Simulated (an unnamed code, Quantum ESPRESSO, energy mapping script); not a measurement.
# CrCuO2 in the delafossite structure: energy mapping under PBE+U (3.15 eV), QE, GBRV, part 2 of 3

How strongly do the moments of CrCuO2 in the delafossite structure couple under PBE+U (3.15 eV), QE, GBRV? The plan is to run several orders and fit a Heisenberg model.

PBE with U = 3.15 eV on Cr d, ortho-atomic projectors; plane waves, U on orthogonalised atomic orbitals unless named otherwise, collinear spin, no spin–orbit coupling.

So far. Step 3 (Parallel start in cell A (8 atoms)): The run ends ferromagnetic.

### 4. Run 2 (compensated +−; cell A, 8 atoms)

Level of this step: PBE with U = 3.15 eV on Cr d, ortho-atomic projectors, GBRV potentials (Quantum ESPRESSO).

This order reverses 4 of the 6 neighbours at 2.97 Å, 4 of the 6 neighbours at 5.14 Å and 4 of the 6 neighbours at 5.88 Å, counted for an average magnetic atom.

pw.in reads:

```
&control
  calculation = 'scf'
  prefix = 'pw'
  outdir = './tmp/'
  pseudo_dir = './pseudo/'
  verbosity = 'low'
/
&system
  ibrav = 0
  nat = 8
  ntyp = 4
  ecutwfc = 45
  ecutrho = 360
  nbnd = 64
  occupations = 'smearing'
  smearing = 'fd'
  degauss = 0.00367493
  nspin = 2
  starting_magnetization(1) = 0.2143
  starting_magnetization(2) = -0.2143
/
&electrons
  conv_thr = 2.0e-08
  electron_maxstep = 120
  mixing_beta = 0.3
  mixing_mode = 'plain'
/
ATOMIC_SPECIES
  Cr1 51.9961 Cr.upf
  Cr2 51.9961 Cr.upf
  Cu 63.5460 Cu.upf
  O 15.9990 O.upf
CELL_PARAMETERS angstrom
  -1.48403568 2.57042520 0.00000000
  -4.45210704 -2.57042520 0.00000000
  1.48403568 0.85680840 5.62551626
ATOMIC_POSITIONS crystal
  Cr1 0.50000000 0.00000000 0.50000000
  Cr2 0.00000000 0.50000000 0.50000000
  Cu 0.50000000 0.50000000 0.00000000
  Cu 0.00000000 0.00000000 0.00000000
  O 0.50000000 0.60767756 0.32303268
  O 0.00000000 0.10767756 0.32303268
  O 0.50000000 0.39232244 0.67696732
  O 0.00000000 0.89232244 0.67696732
K_POINTS automatic
  7 4 4 0 0 0
HUBBARD {ortho-atomic}
U Cr1-3d 3.15
U Cr2-3d 3.15
```

Started as:

```sh
OMP_NUM_THREADS=1 mpirun -n 8 pw.x -nk 8 -in pw.in > pw.out
```

The log of the run:

```text
[banner, memory and clock lines left out]
Program PWSCF v.7.5 starts
[...]
unit-cell volume          =     579.2530 (a.u.)^3
     number of atoms/cell      =            8
[...]
number of electrons       =        90.00
     number of Kohn-Sham states=           64
     kinetic-energy cutoff     =      45.0000  Ry
     charge density cutoff     =     360.0000  Ry
     scf convergence threshold =      2.0E-08
[...]
Exchange-correlation= SLA  PW   PBE  PBE
[...]
Hubbard projectors: ortho-atomic
     Hubbard parameters of DFT+U (Dudarev formulation) in eV:
[...]
atomic species   magnetization
[...]
4 Sym. Ops., with inversion, found
[...]
number of k points=    40  Fermi-Dirac smearing, width (Ry)=  0.0037
[...]
Number of occupied Hubbard levels =    6.8000
     Atomic wfc used for Hubbard projectors are orthogonalized
[...]
iteration #  1     ecut=    45.00 Ry     beta= 0.30
[...]
Number of occupied Hubbard levels =    7.8477
[...]
total energy              =   -1283.30379522 Ry
     estimated scf accuracy    <      12.95699012 Ry
     total magnetization       =    -0.00 Bohr mag/cell
     absolute magnetization    =     6.57 Bohr mag/cell
     iteration #  2     ecut=    45.00 Ry     beta= 0.30
[...]
total energy              =   -1287.14186250 Ry
     estimated scf accuracy    <       7.35879260 Ry
     total magnetization       =    -0.00 Bohr mag/cell
     absolute magnetization    =     5.62 Bohr mag/cell
     iteration #  3     ecut=    45.00 Ry     beta= 0.30
[...]
total energy              =   -1287.66921311 Ry
     estimated scf accuracy    <       0.77881225 Ry
     total magnetization       =     0.00 Bohr mag/cell
     absolute magnetization    =     6.40 Bohr mag/cell
[...]
total energy              =   -1287.76695748 Ry
[...]
iteration # 16     ecut=    45.00 Ry     beta= 0.30
[...]
total energy              =   -1287.76695750 Ry
     estimated scf accuracy    <       0.00000003 Ry
     total magnetization       =    -0.00 Bohr mag/cell
     absolute magnetization    =     6.30 Bohr mag/cell
     iteration # 17     ecut=    45.00 Ry     beta= 0.30
[...]
Magnetic moment per site  (integrated on atomic sphere of radius R)
     atom   1 (R=0.275)  charge= 10.9085  magn=  2.4627
     atom   2 (R=0.275)  charge= 10.9085  magn= -2.4627
[...]
eigenvectors (columns):
[...]
occupation matrix ns (before diag.):
[...]
0.001  0.003 -0.335  0.721  0.005
       0.002 -0.331  0.003  0.005  0.727
     Number of occupied Hubbard levels =    8.3200
 ------ SPIN UP ------------
          k = 0.0000 0.0000 0.0000 (  2935 PWs)   bands (ev):
   -99.9309 -99.9097 -61.5139 -58.3599 -57.5139 -57.4839 -57.2517 -57.2499
   -57.2378 -57.2260 -32.9038 -32.8103 -32.8067 -29.8507 -29.7550 -29.6198
    -8.3432  -7.1943  -6.8594  -6.7759   3.5994   4.1894   5.8551   5.9149
[...]
k = 0.0000 0.0000 0.1319 (  2937 PWs)   bands (ev):
[...]
k =-0.0000 0.0000-0.2638 (  2906 PWs)   bands (ev):
[...]
k =-0.1250-0.0722 0.0440 (  2929 PWs)   bands (ev):
[...]
[... cut ...]
[...]
k =-0.1429 0.2474 0.0000 (  2962 PWs)   bands (ev):
[...]
k =-0.1429 0.2474 0.1319 (  2966 PWs)   bands (ev):
[...]
k =-0.1429 0.2474-0.2638 (  2960 PWs)   bands (ev):
[...]
k =-0.2679 0.1753 0.0440 (  2960 PWs)   bands (ev):
[...]
k =-0.2679 0.1753-0.2198 (  2959 PWs)   bands (ev):
[...]
k =-0.2679 0.1753-0.0879 (  2958 PWs)   bands (ev):
[...]
k = 0.1071 0.3918-0.0879 (  2956 PWs)   bands (ev):
[...]
k = 0.1071 0.3918 0.0440 (  2956 PWs)   bands (ev):
[...]
k = 0.1071 0.3918-0.3517 (  2954 PWs)   bands (ev):
[...]
k =-0.2143 0.3712-0.2638 (  2980 PWs)   bands (ev):
[...]
k =-0.3393 0.2990 0.0440 (  2964 PWs)   bands (ev):
[...]
k =-0.3393 0.2990 0.1759 (  2969 PWs)   bands (ev):
[...]
k =-0.3393 0.2990-0.2198 (  2967 PWs)   bands (ev):
[...]
k =-0.3393 0.2990-0.0879 (  2962 PWs)   bands (ev):
[...]
k = 0.0357 0.5155-0.0879 (  2946 PWs)   bands (ev):
[...]
k = 0.0357 0.5155 0.0440 (  2958 PWs)   bands (ev):
[...]
k = 0.0357 0.5155-0.3517 (  2944 PWs)   bands (ev):
[...]
14.9369  15.6176  15.6489  15.8655  16.4452  16.6627  19.0983  19.1112
    21.4041  21.4233  24.2966  24.3563  24.3713  24.5878  24.8810  25.4848
     the Fermi energy is    12.6315 ev
!    total energy              =   -1287.76695752 Ry
     estimated scf accuracy    <          3.3E-09 Ry
     smearing contrib. (-TS)   =      -0.00000000 Ry
     internal energy E=F+TS    =   -1287.76695752 Ry
     The total energy is F=E-TS. E is the sum of the following terms:
     one-electron contribution =    -826.97247947 Ry
     hartree contribution      =     460.13748727 Ry
     xc contribution           =    -152.21018645 Ry
     ewald contribution        =    -768.94045594 Ry
     Hubbard energy            =       0.21867706 Ry
     total magnetization       =     0.00 Bohr mag/cell
     absolute magnetization    =     6.30 Bohr mag/cell
     convergence has been achieved in  17 iterations
```

Spin moment in the sphere by atom:

```csv
atom,spin moment in the sphere (μB)
Cu1,0.01
Cu2,-0.01
Cr3,2.46
Cr4,-2.46
O5,0.01
O6,-0.01
O7,0.01
O8,-0.01
```

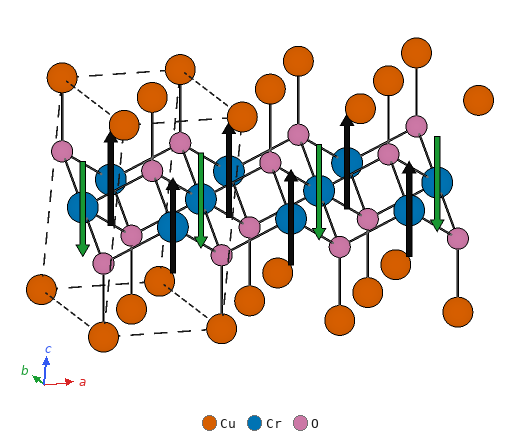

Spin moment in the sphere as arrows, the longest 2.46 μB. Up and down stand for the sign. Arrows give size and sign along the axis of quantisation, drawn up and down the page. The two directions have two colours. Bonds to atoms that aren't drawn are left out. 3×1×1 cells are drawn. Some periodic images of atoms are drawn too.

The run ends antiferromagnetic, 3.35 meV a magnetic atom below the parallel order of its cell.

### 5. Parallel start in cell B (12 atoms)

The parallel order again, as the reference for this cell.

pw.in reads:

```
&control
  calculation = 'scf'
  prefix = 'pw'
  outdir = './tmp/'
  pseudo_dir = './pseudo/'
  verbosity = 'low'
/
&system
  ibrav = 0
  nat = 12
  ntyp = 3
  ecutwfc = 45
  ecutrho = 360
  nbnd = 99
  occupations = 'smearing'
  smearing = 'fd'
  degauss = 0.00367493
  nspin = 2
  starting_magnetization(1) = 0.2143
/
&electrons
  conv_thr = 3.0e-08
  electron_maxstep = 120
  mixing_beta = 0.3
  mixing_mode = 'plain'
/
ATOMIC_SPECIES
  Cr 51.9961 Cr.upf
  Cu 63.5460 Cu.upf
  O 15.9990 O.upf
CELL_PARAMETERS angstrom
  -2.96807136 0.00000000 0.00000000
  0.00000000 -3.42723360 -5.62551626
  1.48403568 -4.28404199 5.62551626
ATOMIC_POSITIONS crystal
  Cr 0.66666667 0.83333333 0.33333333
  Cr 0.00000000 0.50000000 0.00000000
  Cr 0.33333333 0.16666667 0.66666667
  Cu 0.33333333 0.66666667 0.66666667
  Cu 0.66666667 0.33333333 0.33333333
  Cu 0.00000000 0.00000000 0.00000000
  O 0.40511837 0.48720407 0.81023675
  O 0.73845171 0.15387073 0.47690341
  O 0.07178504 0.82053740 0.14357008
  O 0.92821496 0.17946260 0.85642992
  O 0.26154829 0.84612927 0.52309659
  O 0.59488163 0.51279593 0.18976325
K_POINTS automatic
  7 4 7 0 0 0
HUBBARD {ortho-atomic}
U Cr-3d 3.15
```

The log of the run:

```text
[banner, memory and clock lines left out]
Program PWSCF v.7.5 starts
[...]
unit-cell volume          =     868.8795 (a.u.)^3
     number of atoms/cell      =           12
[...]
number of electrons       =       135.00
     number of Kohn-Sham states=           99
     kinetic-energy cutoff     =      45.0000  Ry
     charge density cutoff     =     360.0000  Ry
[...]
The total energy is F=E-TS. E is the sum of the following terms:
     one-electron contribution =   -1240.52240566 Ry
     hartree contribution      =     690.29146043 Ry
     xc contribution           =    -228.33332410 Ry
     ewald contribution        =   -1153.41068445 Ry
     Hubbard energy            =       0.32525075 Ry
     total magnetization       =     9.00 Bohr mag/cell
     absolute magnetization    =     9.51 Bohr mag/cell
     convergence has been achieved in  16 iterations
[key lines of the parts left out:]
!    total energy              =   -1931.64970302 Ry
the Fermi energy is    12.5396 ev
```

The run ends ferromagnetic. For each magnetic atom its energy differs from the parallel run of the first cell by -0.03 meV, an error that one common reference would have brought in.

### 6. Uncompensated ++− start in cell B (12 atoms)

This order reverses 2.67 of the 6 neighbours at 2.97 Å, 4 of the 6 neighbours at 5.14 Å and 4 of the 6 neighbours at 5.88 Å, counted for an average magnetic atom.

Edit pw.in of step 5 so:

```diff
@@ -10,6 +10,6 @@
   nat = 12
-  ntyp = 3
+  ntyp = 4
   ecutwfc = 45
   ecutrho = 360
-  nbnd = 99
+  nbnd = 95
   occupations = 'smearing'
@@ -19,2 +19,3 @@
   starting_magnetization(1) = 0.2143
+  starting_magnetization(2) = -0.2143
 /
@@ -27,3 +28,4 @@
 ATOMIC_SPECIES
-  Cr 51.9961 Cr.upf
+  Cr1 51.9961 Cr.upf
+  Cr2 51.9961 Cr.upf
   Cu 63.5460 Cu.upf
@@ -35,5 +37,5 @@
 ATOMIC_POSITIONS crystal
-  Cr 0.66666667 0.83333333 0.33333333
-  Cr 0.00000000 0.50000000 0.00000000
-  Cr 0.33333333 0.16666667 0.66666667
+  Cr1 0.66666667 0.83333333 0.33333333
+  Cr1 0.00000000 0.50000000 0.00000000
+  Cr2 0.33333333 0.16666667 0.66666667
   Cu 0.33333333 0.66666667 0.66666667
@@ -50,2 +52,3 @@
 HUBBARD {ortho-atomic}
-U Cr-3d 3.15
+U Cr1-3d 3.15
+U Cr2-3d 3.15
```

The log of the run:

```text
[banner, memory and clock lines left out]
Program PWSCF v.7.5 starts
[...]
unit-cell volume          =     868.8795 (a.u.)^3
     number of atoms/cell      =           12
[...]
number of electrons       =       135.00
     number of Kohn-Sham states=           95
     kinetic-energy cutoff     =      45.0000  Ry
     charge density cutoff     =     360.0000  Ry
[...]
The total energy is F=E-TS. E is the sum of the following terms:
     one-electron contribution =   -1240.48170655 Ry
     hartree contribution      =     690.23628378 Ry
     xc contribution           =    -228.32133158 Ry
     ewald contribution        =   -1153.41068445 Ry
     Hubbard energy            =       0.32716172 Ry
     total magnetization       =     3.00 Bohr mag/cell
     absolute magnetization    =     9.45 Bohr mag/cell
     convergence has been achieved in  16 iterations
[key lines of the parts left out:]
!    total energy              =   -1931.65027709 Ry
the Fermi energy is    12.5967 ev
```

The run ends ferrimagnetic, 2.60 meV a magnetic atom below the parallel order of its cell.

### 7. Parallel start in cell C (8 atoms)

The parallel order again, as the reference for this cell.

pw.in reads:

```
&control
  calculation = 'scf'
  prefix = 'pw'
  outdir = './tmp/'
  pseudo_dir = './pseudo/'
  verbosity = 'low'
/
&system
  ibrav = 0
  nat = 8
  ntyp = 3
  ecutwfc = 45
  ecutrho = 360
  nbnd = 67
  occupations = 'smearing'
  smearing = 'fd'
  degauss = 0.00367493
  nspin = 2
  starting_magnetization(1) = 0.2143
/
&electrons
  conv_thr = 2.0e-08
  electron_maxstep = 120
  mixing_beta = 0.3
  mixing_mode = 'plain'
/
ATOMIC_SPECIES
  Cr 51.9961 Cr.upf
  Cu 63.5460 Cu.upf
  O 15.9990 O.upf
CELL_PARAMETERS angstrom
  1.48403568 -2.57042520 0.00000000
  2.96807136 0.00000000 0.00000000
  1.48403568 -0.85680840 11.25103253
ATOMIC_POSITIONS crystal
  Cr 0.75000000 0.75000000 0.75000000
  Cr 0.25000000 0.25000000 0.25000000
  Cu 0.00000000 0.00000000 0.00000000
  Cu 0.50000000 0.50000000 0.50000000
  O 0.94616122 0.94616122 0.16151634
  O 0.44616122 0.44616122 0.66151634
  O 0.55383878 0.55383878 0.33848366
  O 0.05383878 0.05383878 0.83848366
K_POINTS automatic
  8 8 8 0 0 0
HUBBARD {ortho-atomic}
U Cr-3d 3.15
```

The log of the run:

```text
[banner, memory and clock lines left out]
Program PWSCF v.7.5 starts
[...]
unit-cell volume          =     579.2530 (a.u.)^3
     number of atoms/cell      =            8
[...]
number of electrons       =        90.00
     number of Kohn-Sham states=           67
     kinetic-energy cutoff     =      45.0000  Ry
     charge density cutoff     =     360.0000  Ry
[...]
The total energy is F=E-TS. E is the sum of the following terms:
     one-electron contribution =    -827.01517971 Ry
     hartree contribution      =     460.19456785 Ry
     xc contribution           =    -152.22223082 Ry
     ewald contribution        =    -768.94045575 Ry
     Hubbard energy            =       0.21683920 Ry
     total magnetization       =     6.00 Bohr mag/cell
     absolute magnetization    =     6.34 Bohr mag/cell
     convergence has been achieved in  16 iterations
[key lines of the parts left out:]
!    total energy              =   -1287.76645924 Ry
the Fermi energy is    12.5629 ev
```

The run ends ferromagnetic. For each magnetic atom its energy differs from the parallel run of the first cell by 0.04 meV, an error that one common reference would have brought in.

### 8. Run 6 (compensated +−; cell C, 8 atoms)

This order reverses 0 of the 6 neighbours at 2.97 Å, 0 of the 6 neighbours at 5.14 Å and 6 of the 6 neighbours at 5.88 Å, counted for an average magnetic atom.

Edit pw.in of step 7 so:

```diff
@@ -10,6 +10,6 @@
   nat = 8
-  ntyp = 3
+  ntyp = 4
   ecutwfc = 45
   ecutrho = 360
-  nbnd = 67
+  nbnd = 64
   occupations = 'smearing'
@@ -19,2 +19,3 @@
   starting_magnetization(1) = 0.2143
+  starting_magnetization(2) = -0.2143
 /
@@ -27,3 +28,4 @@
 ATOMIC_SPECIES
-  Cr 51.9961 Cr.upf
+  Cr1 51.9961 Cr.upf
+  Cr2 51.9961 Cr.upf
   Cu 63.5460 Cu.upf
@@ -35,4 +37,4 @@
 ATOMIC_POSITIONS crystal
-  Cr 0.75000000 0.75000000 0.75000000
-  Cr 0.25000000 0.25000000 0.25000000
+  Cr1 0.75000000 0.75000000 0.75000000
+  Cr2 0.25000000 0.25000000 0.25000000
   Cu 0.00000000 0.00000000 0.00000000
@@ -46,2 +48,3 @@
 HUBBARD {ortho-atomic}
-U Cr-3d 3.15
+U Cr1-3d 3.15
+U Cr2-3d 3.15
```

The log of the run:

```text
[banner, memory and clock lines left out]
Program PWSCF v.7.5 starts
[...]
unit-cell volume          =     579.2530 (a.u.)^3
     number of atoms/cell      =            8
[...]
number of electrons       =        90.00
     number of Kohn-Sham states=           64
     kinetic-energy cutoff     =      45.0000  Ry
     charge density cutoff     =     360.0000  Ry
[...]
The total energy is F=E-TS. E is the sum of the following terms:
     one-electron contribution =    -827.01279509 Ry
     hartree contribution      =     460.19074735 Ry
     xc contribution           =    -152.22114747 Ry
     ewald contribution        =    -768.94045575 Ry
     Hubbard energy            =       0.21698407 Ry
     total magnetization       =     0.00 Bohr mag/cell
     absolute magnetization    =     6.29 Bohr mag/cell
     convergence has been achieved in  16 iterations
[key lines of the parts left out:]
!    total energy              =   -1287.76666689 Ry
the Fermi energy is    12.6005 ev
```

The run ends antiferromagnetic, 1.41 meV a magnetic atom below the parallel order of its cell.

(Part 2 of 3 ends here.)

[Logs and program files are shortened in this print: banners, set-up blocks, solver, clock and traceback lines can be left out without a mark of their own.]

[Logs are printed without paths, hosts, clocks, repeated set-up lines and the standing remarks that a program may print on its own settings, such as how far it seeks lower states.]

[Hosts, paths, dates, database ids (printed as entryN), source tags and the programs' standing remarks are cut or masked in the printed files.]

[Where a cell is said to come from a database of computed structures, the database is the Materials Project.]
